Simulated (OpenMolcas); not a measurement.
**CHNS (isothiocyanic acid): a chain of runs**

Aim: the energy (singlet CHNS, HF/ANO-RCC-MB), then the vertical excitations (singlet CHNS, CASSCF(4,4)/ANO-RCC-VTZP), then the excited states (singlet CHNS, CASPT2(4,4)/ANO-RCC-VTZP), then the energy (singlet CHNS, CASPT2(4,4)/ANO-RCC-VTZP) of CHNS. 

The results are computed with OpenMolcas 26.06.

## 1. The structure to begin with

CHNS has 4 atoms, charge 0, and is taken as a singlet. SMILES: `N=C=S`. The coordinates come from a GFN2-xTB relaxation.

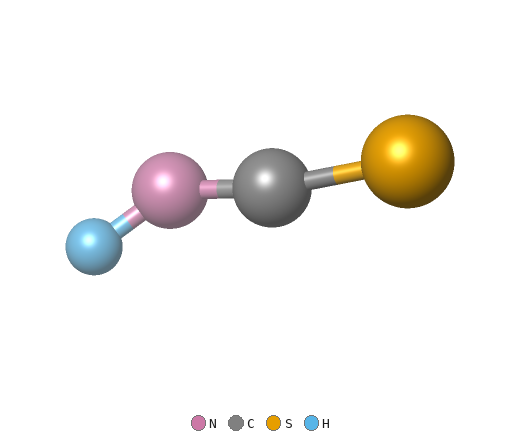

Viewed from a chosen angle; nitrogen pink, carbon grey, sulfur amber, hydrogen blue.

## 2. The energy at HF/ANO-RCC-MB (DKH2) (run 1)

step1.inp reads:

```
* CHNS Hartree-Fock

&GATEWAY
 Coord
 4
 bohr
 N     -0.50939457     1.13976941    -0.85772779
 C      0.50410334    -0.46462696     0.37063198
 S      2.27232008    -2.29541253     1.81812440
 H     -2.26702884     1.62025118    -1.33102860
 Basis = ANO-RCC-MB
 Group = NoSym

&SEWARD

&SCF
 PrOrbitals = 1 1
```

Command:

```console
$ export MOLCAS_MEM=1860
$ pymolcas step1.inp > step1.log
```

The log of the run:

```text
--- Start Module: gateway ---
[...]
--- Stop Module: gateway /rc=_RC_ALL_IS_WELL_ ---
--- Start Module: seward ---
[...]
      Basis functions           20
--- Stop Module: seward /rc=_RC_ALL_IS_WELL_ ---
[...]
--- Start Module: scf ---
[...]
       Convergence after  12 Iterations
[...]
::    Total SCF energy                               -491.3331587837
[...]
      Total spin, S                                     0.0000000000
[...]
      Total electronic charge=   30.000000
      Total            charge=   -0.000000
[...]
      Dipole Moment (debye):
      Origin of the operator (angstrom)=    0.6216   -0.5506    0.4416
                   X= -2.6395E+00               Y=  1.2479E+00               Z= -1.0904E+00           Total=  3.1167E+00
      Quadrupole Moment (debye*angstrom):
[...]
--- Stop Module: scf /rc=_RC_ALL_IS_WELL_ ---
[...]
```

Run time: 2.1 s. Hardware: 1 thread of Arm Neoverse V1, shared host; peak memory 0.37 GiB.

## 3. The excited states at CASSCF(4,4)/ANO-RCC-VTZP (DKH2, RICD fitting, 3 states averaged) (run 2)

step2.input reads:

```
&GATEWAY
  Coord
  4
  bohr
  N     -0.50939457     1.13976941    -0.85772779
  C      0.50410334    -0.46462696     0.37063198
  S      2.27232008    -2.29541253     1.81812440
  H     -2.26702884     1.62025118    -1.33102860
  Basis=ANO-RCC-MB
  Group=NoSym

&SEWARD

&RASSCF
  FileOrb=$CurrDir/step1.ScfOrb
  Alter=3
  1 8 14
  1 12 15
  1 16 20
  Spin=1
  Nactel=4 0 0
  Inactive=13
  Ras2=4
  CIRoot=3 3 1
  OrbListing=Nothing
>>> COPY $Project.RunFile RUNFIL1
>>> COPY $Project.RasOrb INPORB

&GATEWAY
  Coord
  4
  bohr
  N     -0.50939457     1.13976941    -0.85772779
  C      0.50410334    -0.46462696     0.37063198
  S      2.27232008    -2.29541253     1.81812440
  H     -2.26702884     1.62025118    -1.33102860
  Basis=ANO-RCC-VTZP
  Group=NoSym
  RICD

&SEWARD
>>> COPY $Project.RunFile RUNFIL2

&EXPBAS

&RASSCF
  FileOrb=$Project.ExpOrb
  Spin=1
  Nactel=4 0 0
  Inactive=13
  Ras2=4
  CIRoot=3 3 1
  OrbListing=Nothing
```

Command:

```console
$ export MOLCAS_MEM=1860
$ pymolcas step2.input > step2.log
```

The log of the run:

```text
[...]
      Basis functions           20
[...]
      Number of active orbitals                  4
[...]
      Spin quantum number                      0.0
[...]
      Active orbitals                            4
[...]
      Number of CSFs                            20
[...]
      Number of root(s) required                 3
[...]
      Convergence after 40 iterations
[...]
      printout of CI-coefficients larger than  0.05 for root  1
      energy=    -491.366255
      conf/sym  1111     Coeff  Weight
             1  2200   0.94050 0.88454
             3  2u0d   0.15087 0.02276
             4  u2d0  -0.24393 0.05950
             8  2002  -0.08608 0.00741
            10  udud   0.08194 0.00671
            12  0220  -0.09555 0.00913
[...]
      Natural orbitals and occupation numbers for root  1
      sym 1:   1.943094   1.955595   0.056940   0.044371
      Natural orbitals and occupation numbers for root  2
      sym 1:   1.997226   1.001163   0.998839   0.002772
      Natural orbitals and occupation numbers for root  3
      sym 1:   1.494600   1.521497   0.505476   0.478427
      ************************************************************************************************************************
      *                                                    Final results                                                     *
[...]
::    RASSCF root number  1 Total energy:   -491.36625464
::    RASSCF root number  2 Total energy:   -491.17740815
::    RASSCF root number  3 Total energy:   -491.14914420
[...]
      Basis functions          108
[...]
      Convergence after 12 iterations
[...]
      Natural orbitals and occupation numbers for root  1
      sym 1:   1.953059   1.958851   0.046943   0.041147
      Natural orbitals and occupation numbers for root  2
      sym 1:   1.996768   1.000349   0.999714   0.003169
      Natural orbitals and occupation numbers for root  3
      sym 1:   1.454189   1.556767   0.546096   0.442948
      ************************************************************************************************************************
      *                                                    Final results                                                     *
[...]
::    RASSCF root number  1 Total energy:   -491.62248947
::    RASSCF root number  2 Total energy:   -491.43629990
::    RASSCF root number  3 Total energy:   -491.40663321
[...]
      Dipole Moment (debye):
      Origin of the operator (angstrom)=    0.6216   -0.5506    0.4416
                   X= -1.1980E+00               Y= -1.5561E-02               Z= -7.5333E-02           Total=  1.2005E+00
      Quadrupole Moment (debye*angstrom):
[...]
```

It took 16 s on 1 thread of Arm Neoverse V1, shared host; peak memory 0.37 GiB.

The roots found:

```csv
excited state,energy (eV)
1,5.066
2,5.874
```

Run 3 isn't shown in full; the table further down has it.

## 4. The distorted shape: the energy at CASPT2(4,4)/ANO-RCC-VTZP (DKH2, RICD fitting, ipea shift 0.25 Eh, pt2 variant SS) (run 4)

step4.inp reads:

```
* CHNS CASPT2
>>> EXPORT MOLCAS_PRINT=2
&GATEWAY
Coord
4
angstrom
N       -1.673127       2.056373      -1.602874
C       -1.136807       1.207363      -0.952854
S        1.202460      -1.214680       0.962110
H       -2.603227       2.310633      -1.853334
Basis=ANO-RCC-VTZP
Group=NoSym
RICD
&SEWARD
&RASSCF
FileOrb=$CurrDir/step2.RasOrb
Spin=1
Nactel=4 0 0
Inactive=13
Ras2=4
OrbListing=Nothing
&CASPT2
Imaginary=0.2
&RASSI
NrOfJobIphs=1 all
IphNames
JOBMIX
EJob
```

Command:

```console
$ export MOLCAS_MEM=1860
$ pymolcas step4.inp > step4.log
```

The log of the run:

```text
--- Start Module: gateway ---
[...]
--- Stop Module: gateway /rc=_RC_ALL_IS_WELL_ ---
[...]
      Basis functions          108
[...]
      Number of active orbitals                  4
[...]
      Spin quantum number                      0.0
[...]
      Active orbitals                            4
[...]
      Number of CSFs                            20
[...]
      Number of root(s) required                 1
[...]
      Convergence after 79 iterations
[...]
      printout of CI-coefficients larger than  0.05 for root  1
      energy=    -491.496367
      conf/sym  1111     Coeff  Weight
             6  2020   0.65865 0.43382
             8  2002  -0.10788 0.01164
            12  0220  -0.73477 0.53988
            14  0202   0.12104 0.01465
      Natural orbitals and occupation numbers for root  1
      sym 1:   0.890930   1.109073   1.947412   0.052585
      ************************************************************************************************************************
      *                                                    Final results                                                     *
[...]
::    RASSCF root number  1 Total energy:   -491.49636734
[...]
      Total electronic charge=   30.000000
      Total            charge=   -0.000000
[...]
      Dipole Moment (debye):
      Origin of the operator (angstrom)=   -0.0212    0.1149   -0.0845
                   X= -2.3162E+00               Y=  1.2230E+00               Z= -9.9674E-01           Total=  2.8025E+00
      Quadrupole Moment (debye*angstrom):
[...]
--- Start Module: caspt2 ---
[...]
      E2 (Variational):          -0.4415453975
      Total energy:            -491.9379127379
[...]
      Reference weight:           0.86292
[...]
::    CASPT2 Root  1     Total energy:   -491.93791274
[...]
--- Stop Module: caspt2 /rc=_RC_ALL_IS_WELL_ ---
[...]
--- Start Module: rassi ---
[...]
 ###    WARNING: EJOB used when HEFF is available, possible                  ###
 ###    extra interaction between states is ignored!                         ###
 ###############################################################################
[...]
::    RASSI State    1     Total energy:    -491.93791273785433
[...]
  SPIN-FREE ENERGIES:
  (Shifted by EMIN (a.u.) =       -491.9379127379)
 SF State       Relative EMIN(au)   Rel lowest level(eV)    D:o, cm**(-1)
     1             0.0000000000        0.0000000000              0.0000
[...]
--- Stop Module: rassi /rc=_RC_ALL_IS_WELL_ ---
[...]
```

Wall time 35 s (1 thread of Arm Neoverse V1, shared host); peak memory 0.13 GiB.

## 5. The series

```csv
run,level,integral approximation,task,partner,energy (Eh),dipole moment (D) of the reference,wall time
1,HF/ANO-RCC-MB (DKH2),none,energy,base,-491.333159,3.12,2.1 s
2,"CASSCF(4,4)/ANO-RCC-VTZP (DKH2, RICD fitting, 3 states averaged)",RICD,excited,base,-491.622489,1.38,16 s
3,"CASPT2(4,4)/ANO-RCC-VTZP (DKH2, RICD fitting, ipea shift 0.25 Eh, pt2 variant MS, 3 states averaged)",RICD,excited,base,-492.120990,1.38,14 s
4,"CASPT2(4,4)/ANO-RCC-VTZP (DKH2, RICD fitting, ipea shift 0.25 Eh, pt2 variant SS)",RICD,energy,C2–S3 3.87 Å,-491.937913,2.80,35 s
```

## 6. What came out

| quantity | value |
| --- | --- |
| distorted shape: total energy | -491.93791 Eh |
| distorted shape: dipole moment (CASSCF density) | 2.80 D |

**Reading.** In run 1 the basis is minimal, so the values are rough. All runs together took 68 s, the longest 35 s.
